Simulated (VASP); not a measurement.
# States at the surface and inside: Y(101̄0)

A slab of 12 layers with Y(101̄0) faces, relaxed. Calculated in VASP with the PBEsol functional (a plane-wave cutoff of 320 eV and 8 × 6 × 1 k-points). The curves give the density of states an atom of a layer. Energies come in steps of 0.2 eV.

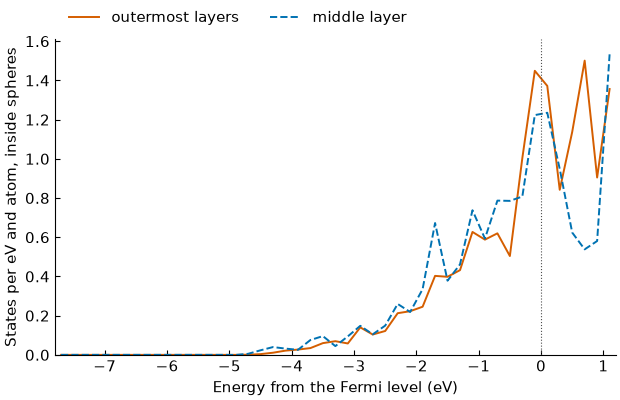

On average between 0 and 1 eV the outermost layers have 1.2 states per eV and atom, the middle layer 0.79.

Measured cost: 3.2 min on 4 MPI ranks of Intel Xeon 6975P-C (Granite Rapids), shared host (VASP, SCF, PBEsol, Y, 12 atoms, k-mesh 8×6×1, cutoff 320 eV).
